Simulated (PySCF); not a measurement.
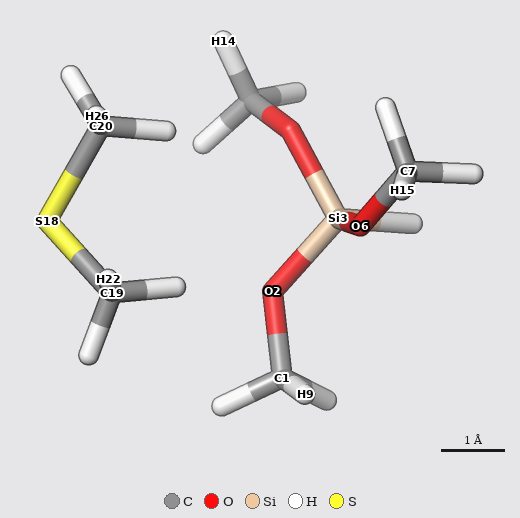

Figure 1. The starting structure (stick view, seen at a tilt; atoms are numbered from 1 in the order of the input). Bond lengths as drawn: C–H 1.08 to 1.09 Å, C–O 1.40 Å, C–S 1.81 Å, H–Si 1.46 Å and O–Si 1.62 Å.

## Run report: C$_{5}$H$_{16}$O$_{3}$SSi, geometry relaxation (part 1 of 2)

The run: geometry relaxation of C$_{5}$H$_{16}$O$_{3}$SSi. Method and program: PBE0-D3(BJ)/ma-def2-SVP geometry optimisation, gas phase (PySCF 2.14.0).

### The program's output
```
step   0  E = -1112.35909670  max force = 0.018488
step   1  E = -1112.36387750  max force = 0.002274
step   2  E = -1112.36422817  max force = 0.000647
step   3  E = -1112.36464291  max force = 0.001760
step   4  E = -1112.36481027  max force = 0.001299
step   5  E = -1112.36496107  max force = 0.000579
step   6  E = -1112.36500551  max force = 0.000569
step   7  E = -1112.36505386  max force = 0.000336
step   8  E = -1112.36507975  max force = 0.000386
step   9  E = -1112.36507064  max force = 0.000660
step  10  E = -1112.36510908  max force = 0.000429
step  11  E = -1112.36512937  max force = 0.000189
step  12  E = -1112.36514407  max force = 0.000119
optimisation converged
```

### Trajectory as extended XYZ (Å, eV, eV/Å), 13 frames, from step=0 to step=12
```
26
Properties=species:S:1:pos:R:3:forces:R:3 step=0 energy=-30268.83277
C     2.3268   -1.0656    0.5217   -0.4085  -0.0033  -0.0551
O     0.9362   -0.9345    0.4500    0.3866  -0.6910   0.5147
Si    0.0563    0.0889   -0.4377    0.0438  -0.0340  -0.3329
O    -1.4947   -0.1171   -0.0243   -0.9507   0.0638   0.2115
C    -2.2495   -1.2967   -0.0678    0.2140   0.3360  -0.0001
O     0.4667    1.5911    0.0053    0.4389   0.7566   0.2786
C    -0.1306    2.7919   -0.3944    0.1983  -0.3336   0.0875
H     2.7184   -1.4771   -0.4108    0.2707  -0.1968  -0.2889
H     2.7994   -0.0992    0.7059    0.2579   0.3113   0.1307
H     2.5535   -1.7478    1.3415    0.1973  -0.1841   0.2104
H     0.2595   -0.1291   -1.8698    0.0811  -0.0738  -0.5386
H    -2.3466   -1.6510   -1.0958   -0.1613  -0.2045  -0.3689
H    -1.7770   -2.0758    0.5316    0.0825  -0.3303   0.2688
H    -3.2383   -1.0727    0.3342   -0.3138  -0.0666   0.0828
H     0.2892    3.5922    0.2158    0.0452   0.3199   0.1034
H     0.0797    2.9900   -1.4477    0.0525   0.2202  -0.3758
H    -1.2118    2.7514   -0.2534   -0.4125   0.1008   0.0812
S    -0.6938   -1.0678    4.1606    0.0156   0.0096  -0.0533
C     0.7675   -0.0530    3.8093   -0.6977  -0.3409   0.1282
C    -1.9426    0.0273    3.4322    0.6259  -0.3747   0.3265
H     1.6344   -0.6045    4.1584    0.4047  -0.1897   0.1274
H     0.6881    0.8903    4.3437    0.1027   0.4180   0.1911
H     0.8299    0.1140    2.7384    0.1532   0.1003  -0.4243
H    -1.6958    0.2034    2.3893   -0.0471   0.1301  -0.4644
H    -2.8990   -0.4782    3.5154   -0.4435  -0.1616   0.0049
H    -1.9675    0.9627    3.9860   -0.1357   0.4181   0.1550
26
Properties=species:S:1:pos:R:3:forces:R:3 step=1 energy=-30268.96287
C     2.4150   -1.1112    0.5118    0.1169  -0.0033   0.0082
O     1.0205   -0.9963    0.4555   -0.0911   0.0412  -0.0050
Si    0.1114    0.0648   -0.4151   -0.0035  -0.0090  -0.0667
O    -1.4724   -0.1450    0.0003    0.0891   0.0790   0.0282
C    -2.2013   -1.3450   -0.0260   -0.0548  -0.1047  -0.0071
O     0.5532    1.5959    0.0140    0.0047  -0.1107   0.0383
C    -0.0587    2.7945   -0.3808   -0.0507   0.0903  -0.0370
H     2.8301   -1.5133   -0.4305   -0.0263   0.0205   0.0208
H     2.8983   -0.1399    0.7210   -0.0277  -0.0311  -0.0040
H     2.6735   -1.8084    1.3240   -0.0120   0.0194  -0.0301
H     0.3031   -0.1494   -1.8772   -0.0074   0.0032   0.0164
H    -2.3009   -1.7394   -1.0540    0.0162   0.0165   0.0309
H    -1.7314   -2.1170    0.6078   -0.0044   0.0434  -0.0054
H    -3.2129   -1.1460    0.3608    0.0407   0.0015  -0.0127
H     0.3673    3.6179    0.2134   -0.0061  -0.0365  -0.0161
H     0.1248    3.0137   -1.4490   -0.0063  -0.0230   0.0344
H    -1.1499    2.7724   -0.2109    0.0430  -0.0092   0.0074
S    -0.8241   -1.0240    4.0836   -0.0207  -0.0242   0.0227
C     0.6441   -0.0283    3.7664    0.0586   0.0453  -0.0473
C    -2.0729    0.0974    3.4242   -0.0575   0.0218  -0.0585
H     1.5155   -0.5960    4.1264   -0.0523   0.0160  -0.0164
H     0.5993    0.9301    4.3082    0.0088  -0.0362  -0.0051
H     0.7582    0.1552    2.6874    0.0211  -0.0074   0.0609
H    -1.8839    0.3084    2.3600   -0.0237   0.0023   0.0322
H    -3.0481   -0.4039    3.5199    0.0471   0.0249   0.0080
H    -2.1050    1.0410    3.9918   -0.0016  -0.0298   0.0031
26
Properties=species:S:1:pos:R:3:forces:R:3 step=2 energy=-30268.97241
C     2.4741   -1.1339    0.5009    0.0093   0.0033   0.0035
O     1.0760   -1.0314    0.4516   -0.0070   0.0123  -0.0224
Si    0.1615    0.0314   -0.4111   -0.0230   0.0045   0.0221
O    -1.4168   -0.1728    0.0269    0.0333   0.0028  -0.0032
C    -2.1366   -1.3819    0.0192    0.0050  -0.0121   0.0031
O     0.6105    1.5583    0.0258   -0.0082  -0.0299  -0.0149
C    -0.0050    2.7594   -0.3636   -0.0077  -0.0019   0.0009
H     2.8873   -1.5182   -0.4488   -0.0066   0.0125   0.0052
H     2.9464   -0.1613    0.7228   -0.0097  -0.0083  -0.0019
H     2.7409   -1.8400    1.3015   -0.0011   0.0016  -0.0116
H     0.3357   -0.1778   -1.8759   -0.0042   0.0042   0.0156
H    -2.2224   -1.7971   -1.0009    0.0084  -0.0011   0.0088
H    -1.6642   -2.1322    0.6750   -0.0036   0.0214   0.0023
H    -3.1522   -1.1824    0.3924    0.0129   0.0032  -0.0029
H     0.4349    3.5818    0.2200    0.0033  -0.0116  -0.0051
H     0.1605    2.9722   -1.4351   -0.0064  -0.0091   0.0084
H    -1.0919    2.7399   -0.1729    0.0179  -0.0033   0.0043
S    -0.9509   -0.9679    4.0259   -0.0109   0.0069  -0.0019
C     0.5412    0.0012    3.7298    0.0125   0.0285  -0.0273
C    -2.1856    0.1888    3.3982   -0.0285  -0.0025  -0.0247
H     1.3939   -0.5894    4.0947   -0.0279   0.0001  -0.0058
H     0.5118    0.9542    4.2812    0.0032  -0.0230  -0.0018
H     0.6764    0.1908    2.6553    0.0068   0.0018   0.0311
H    -2.0071    0.4165    2.3363    0.0053   0.0017   0.0092
H    -3.1654   -0.3010    3.4970    0.0174   0.0162   0.0047
H    -2.1998    1.1205    3.9853    0.0097  -0.0182   0.0043
26
Properties=species:S:1:pos:R:3:forces:R:3 step=3 energy=-30268.98369
C     2.6100   -1.2012    0.4788   -0.0905  -0.0068  -0.0051
O     1.2069   -1.1444    0.4434    0.0737  -0.0340  -0.0087
Si    0.2691   -0.0735   -0.3823   -0.0412   0.0168   0.0641
O    -1.2938   -0.2672    0.1065   -0.0199  -0.0814  -0.0248
C    -1.9864   -1.4944    0.1663    0.0410   0.0875  -0.0076
O     0.7430    1.4437    0.0603   -0.0118   0.0785  -0.0542
C     0.1173    2.6494   -0.3037    0.0477  -0.0861   0.0347
H     3.0259   -1.5257   -0.4908    0.0194   0.0026  -0.0162
H     3.0479   -0.2246    0.7428    0.0107   0.0229   0.0057
H     2.9057   -1.9344    1.2425    0.0165  -0.0197   0.0118
H     0.3943   -0.2672   -1.8536    0.0014   0.0043   0.0083
H    -2.0339   -1.9798   -0.8237   -0.0021  -0.0237  -0.0194
H    -1.5120   -2.1776    0.8879   -0.0097  -0.0065   0.0155
H    -3.0142   -1.2927    0.4984   -0.0238  -0.0008   0.0153
H     0.5996    3.4697    0.2463    0.0118   0.0244   0.0077
H     0.2220    2.8498   -1.3841   -0.0094   0.0102  -0.0236
H    -0.9553    2.6404   -0.0487   -0.0215   0.0066   0.0060
S    -1.2332   -0.8169    3.8427    0.0252   0.0513   0.0100
C     0.3184    0.0821    3.6336   -0.0378  -0.0333   0.0119
C    -2.4061    0.4409    3.2933    0.0118  -0.0601   0.0190
H     1.1179   -0.5744    4.0016    0.0203  -0.0231   0.0126
H     0.3241    1.0079    4.2280   -0.0089   0.0101   0.0076
H     0.5132    0.3068    2.5774   -0.0211   0.0398  -0.0312
H    -2.2325    0.7129    2.2421    0.0336   0.0007  -0.0266
H    -3.4062   -0.0035    3.3877   -0.0399   0.0080  -0.0129
H    -2.3644    1.3356    3.9326    0.0245   0.0117   0.0000
26
Properties=species:S:1:pos:R:3:forces:R:3 step=4 energy=-30268.98825
C     2.6176   -1.2228    0.4762   -0.0668  -0.0019  -0.0043
O     1.2144   -1.1802    0.4421    0.0507  -0.0275  -0.0060
Si    0.2707   -0.1077   -0.3755   -0.0080   0.0078   0.0472
O    -1.2897   -0.2998    0.1175   -0.0332  -0.0585  -0.0193
C    -1.9880   -1.5220    0.1913    0.0331   0.0659   0.0052
O     0.7506    1.4084    0.0649   -0.0079   0.0627  -0.0317
C     0.1223    2.6158   -0.2853    0.0322  -0.0602   0.0224
H     3.0374   -1.5244   -0.4992    0.0168   0.0002  -0.0155
H     3.0448   -0.2459    0.7572    0.0090   0.0165   0.0076
H     2.9224   -1.9664    1.2263    0.0118  -0.0168   0.0097
H     0.3889   -0.2971   -1.8474    0.0020  -0.0004  -0.0016
H    -2.0257   -2.0268   -0.7896   -0.0032  -0.0185  -0.0118
H    -1.5253   -2.1921    0.9324   -0.0040  -0.0130   0.0096
H    -3.0186   -1.3105    0.5089   -0.0229   0.0021   0.0046
H     0.6213    3.4352    0.2514    0.0095   0.0188   0.0053
H     0.2010    2.8147   -1.3684   -0.0082   0.0092  -0.0194
H    -0.9441    2.6122   -0.0048   -0.0163   0.0069   0.0065
S    -1.2425   -0.7608    3.8412    0.0154   0.0131  -0.0203
C     0.3122    0.1326    3.6370   -0.0364  -0.0158   0.0333
C    -2.4028    0.4875    3.2475    0.0203  -0.0018   0.0582
H     1.1095   -0.5338    3.9916    0.0236  -0.0183   0.0042
H     0.3250    1.0491    4.2460   -0.0026   0.0113   0.0021
H     0.5027    0.3753    2.5837   -0.0190   0.0242  -0.0348
H    -2.2089    0.7418    2.1954    0.0305  -0.0136  -0.0276
H    -3.4082    0.0532    3.3328   -0.0312  -0.0055  -0.0100
H    -2.3638    1.3924    3.8729    0.0048   0.0131  -0.0137
26
Properties=species:S:1:pos:R:3:forces:R:3 step=5 energy=-30268.99235
C     2.6490   -1.3267    0.4790    0.0136   0.0090   0.0011
O     1.2462   -1.3252    0.4426   -0.0061  -0.0026   0.0036
Si    0.2862   -0.2451   -0.3471    0.0088   0.0039   0.0048
O    -1.2689   -0.4318    0.1575   -0.0221  -0.0039  -0.0145
C    -1.9830   -1.6366    0.2891   -0.0010   0.0045   0.0106
O     0.7789    1.2699    0.0899    0.0045   0.0062   0.0086
C     0.1412    2.4815   -0.2167   -0.0095   0.0091  -0.0105
H     3.0829   -1.5449   -0.5132    0.0001  -0.0015  -0.0008
H     3.0443   -0.3573    0.8276   -0.0003  -0.0076   0.0055
H     2.9784   -2.1104    1.1769   -0.0031  -0.0043  -0.0012
H     0.3837   -0.4207   -1.8215    0.0074  -0.0027  -0.0098
H    -1.9904   -2.2122   -0.6536   -0.0027   0.0016   0.0114
H    -1.5577   -2.2555    1.0945    0.0039  -0.0114  -0.0037
H    -3.0229   -1.3942    0.5527   -0.0040   0.0033  -0.0088
H     0.6962    3.2998    0.2654    0.0003  -0.0014  -0.0027
H     0.1250    2.6715   -1.3048   -0.0016  -0.0007  -0.0012
H    -0.8977    2.4973    0.1551    0.0050   0.0032   0.0023
S    -1.2803   -0.5384    3.7871   -0.0214  -0.0202  -0.0096
C     0.2797    0.3453    3.5993    0.0138   0.0069   0.0298
C    -2.4054    0.6989    3.1119    0.0160   0.0270   0.0029
H     1.0768   -0.3496    3.8970    0.0171   0.0089  -0.0123
H     0.3172    1.2274    4.2569    0.0043   0.0053  -0.0004
H     0.4478    0.6499    2.5565   -0.0059  -0.0229  -0.0087
H    -2.1689    0.8977    2.0554   -0.0137  -0.0154   0.0072
H    -3.4248    0.2938    3.1817    0.0083  -0.0125   0.0017
H    -2.3615    1.6310    3.6954   -0.0119   0.0183  -0.0052
26
Properties=species:S:1:pos:R:3:forces:R:3 step=6 energy=-30268.99356
C     2.6061   -1.3113    0.4874    0.0195   0.0067   0.0056
O     1.2039   -1.2924    0.4467   -0.0207   0.0119   0.0030
Si    0.2524   -0.2149   -0.3571    0.0230  -0.0104  -0.0226
O    -1.3087   -0.4036    0.1298    0.0033   0.0225  -0.0017
C    -2.0289   -1.6045    0.2546   -0.0154  -0.0293   0.0055
O     0.7370    1.3040    0.0757    0.0042  -0.0266   0.0180
C     0.1024    2.5131   -0.2457   -0.0167   0.0263  -0.0014
H     3.0411   -1.5363   -0.5030   -0.0046   0.0019   0.0013
H     3.0128   -0.3467    0.8366   -0.0031  -0.0103   0.0034
H     2.9233   -2.0986    1.1874   -0.0057   0.0031  -0.0059
H     0.3689   -0.3981   -1.8297    0.0008  -0.0002  -0.0025
H    -2.0466   -2.1706   -0.6939   -0.0004   0.0057   0.0120
H    -1.6025   -2.2376    1.0489    0.0061   0.0047   0.0014
H    -3.0661   -1.3584    0.5263    0.0057   0.0016  -0.0057
H     0.6531    3.3349    0.2361   -0.0024  -0.0068  -0.0066
H     0.0961    2.6962   -1.3352    0.0008  -0.0067   0.0014
H    -0.9399    2.5321    0.1167    0.0089   0.0004   0.0002
S    -1.1986   -0.5760    3.8446   -0.0097  -0.0180  -0.0106
C     0.3524    0.3168    3.6235    0.0133   0.0080  -0.0031
C    -2.3374    0.6384    3.1506   -0.0061   0.0208  -0.0128
H     1.1628   -0.3633    3.9206   -0.0040   0.0062  -0.0071
H     0.3896    1.2119    4.2636    0.0057   0.0020  -0.0060
H     0.4995    0.6023    2.5718    0.0060  -0.0105   0.0114
H    -2.1058    0.8180    2.0898   -0.0164  -0.0049   0.0103
H    -3.3518    0.2215    3.2290    0.0139  -0.0014   0.0080
H    -2.3042    1.5833    3.7141   -0.0060   0.0033   0.0045
26
Properties=species:S:1:pos:R:3:forces:R:3 step=7 energy=-30268.99488
C     2.6070   -1.3265    0.4929    0.0060   0.0023   0.0040
O     1.2047   -1.3052    0.4491   -0.0126   0.0087   0.0048
Si    0.2553   -0.2277   -0.3568    0.0087  -0.0083  -0.0139
O    -1.3063   -0.4140    0.1302    0.0049   0.0113  -0.0001
C    -2.0223   -1.6156    0.2755   -0.0066  -0.0173  -0.0041
O     0.7406    1.2915    0.0748    0.0022  -0.0127   0.0070
C     0.1071    2.5000   -0.2530   -0.0066   0.0107   0.0033
H     3.0442   -1.5381   -0.4994   -0.0020   0.0030   0.0004
H     3.0138   -0.3676    0.8570   -0.0023  -0.0055   0.0021
H     2.9209   -2.1241    1.1825   -0.0028   0.0012  -0.0040
H     0.3735   -0.4120   -1.8293   -0.0006   0.0010   0.0010
H    -2.0397   -2.1959   -0.6641   -0.0007   0.0003   0.0060
H    -1.5919   -2.2347    1.0786    0.0017   0.0080   0.0025
H    -3.0599   -1.3684    0.5443    0.0042   0.0009   0.0013
H     0.6649    3.3242    0.2160   -0.0003  -0.0021  -0.0051
H     0.0917    2.6726   -1.3440    0.0001  -0.0055  -0.0008
H    -0.9316    2.5256    0.1187    0.0038   0.0008   0.0000
S    -1.2047   -0.5516    3.8316    0.0050  -0.0069  -0.0009
C     0.3505    0.3330    3.6002   -0.0035   0.0054   0.0006
C    -2.3466    0.6701    3.1548    0.0019   0.0070  -0.0002
H     1.1591   -0.3502    3.8947   -0.0066  -0.0006  -0.0001
H     0.3956    1.2298    4.2373    0.0044   0.0001  -0.0057
H     0.4947    0.6136    2.5472    0.0033   0.0007   0.0008
H    -2.1297    0.8502    2.0912   -0.0060   0.0016  -0.0029
H    -3.3604    0.2550    3.2461    0.0046   0.0009   0.0070
H    -2.3041    1.6139    3.7199   -0.0002  -0.0053  -0.0031
```

Timing: the PBE0-D3(BJ)/ma-def2-SVP geometry optimisation behind this (26 atoms in its input) took 9.7 min of wall time on one thread of Arm Neoverse V2, with a peak memory of 1.6 GiB. The host was shared with other jobs, which can slow a run.
